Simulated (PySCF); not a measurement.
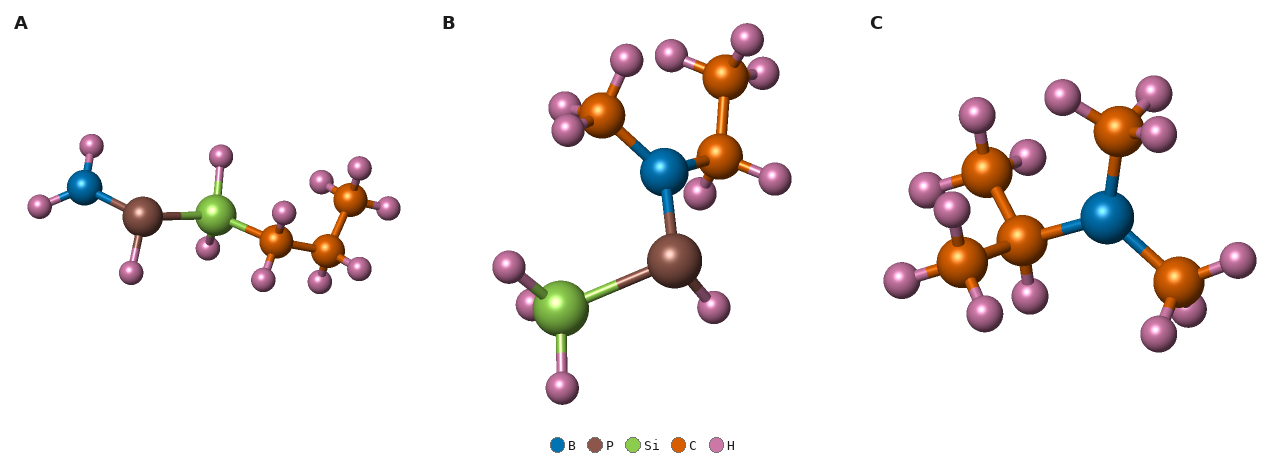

Source: calculation with PySCF.

```xyz
18
charge 0, multiplicity 1
B     3.8387   -0.1488    1.0678
P     2.3721    0.9534    1.2950
Si    0.5907   -0.0460    0.3617
C    -0.9294    1.0306    0.6652
C    -2.2002    0.6068   -0.0736
C    -2.6990   -0.7805    0.3008
H     3.7128   -1.3270    1.3025
H     4.9231    0.3198    0.8230
H     2.6025    2.1185    0.5159
H     0.7653   -0.2719   -1.1084
H     0.5236   -1.3732    1.0442
H    -1.1006    1.0597    1.7561
H    -0.6508    2.0603    0.3796
H    -2.9945    1.3456    0.1289
H    -2.0224    0.6523   -1.1624
H    -1.9637   -1.5629    0.0499
H    -3.6316   -1.0277   -0.2283
H    -2.8981   -0.8550    1.3821
```

> Which picture belongs to the input above?

A. The file holds C3H12BPSi, `BP[SiH2]CCC`.

Cost: 3 timed runs behind this (inputs of 18 to 19 atoms) needed 50 s to 2.5 min of wall time each, on one thread of Arm Neoverse V1. The hosts were shared with other jobs.
